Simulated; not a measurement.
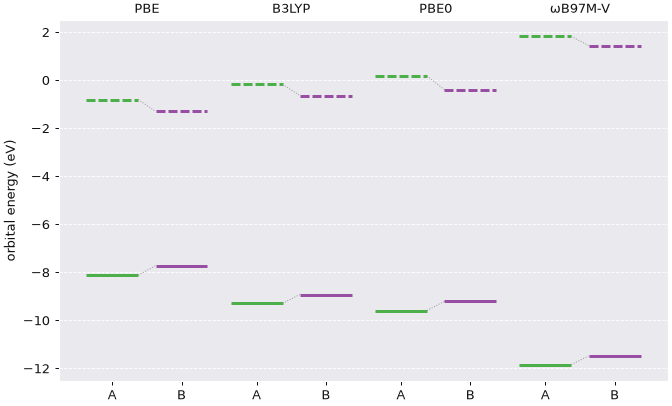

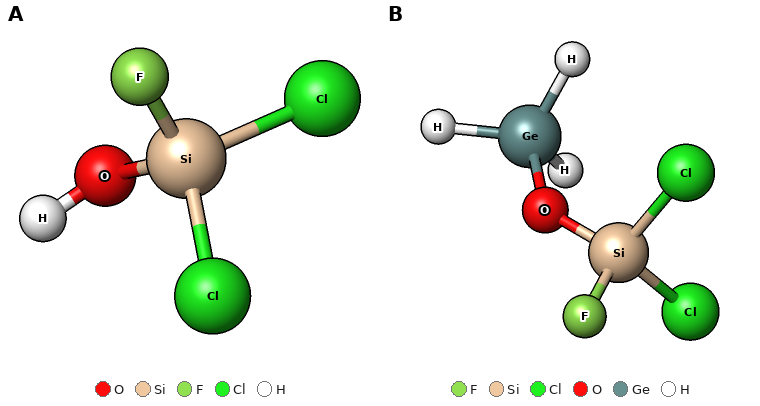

One change: A, SiHOCl₂F (SMILES O[Si](F)(Cl)Cl), becomes B, GeSiH₃OCl₂F (SMILES F[Si](Cl)(Cl)[O][GeH3]). H on O is replaced by GeH₃. HOMO (solid) and LUMO (dashed) computed in def2-TZVPP at PBE0-D4/def2-TZVP geometries, both minima by their frequencies, gas phase. Empty levels above zero depend strongly on the basis.

Q: What does the change do to HOMO and LUMO?

A: PBE: the HOMO rises by 0.40 eV, the LUMO falls by 0.49 eV, and the separation goes from 7.31 to 6.43 eV. B3LYP: the HOMO rises by 0.37 eV, the LUMO falls by 0.46 eV, and the separation goes from 9.11 to 8.28 eV. PBE0: the HOMO rises by 0.38 eV, the LUMO falls by 0.57 eV, and the separation goes from 9.77 to 8.82 eV. ωB97M-V: the HOMO rises by 0.36 eV, the LUMO falls by 0.38 eV, and the separation goes from 13.66 to 12.92 eV.

Q: Do the functionals agree on the effect?

A: They agree on the direction for both levels; the HOMO shift lies between 0.36 and 0.40 eV and the LUMO shift between −0.57 and −0.38 eV, while the separations themselves differ by up to 6.5 eV between functionals.

Caveats: one conformer of each flexible molecule.
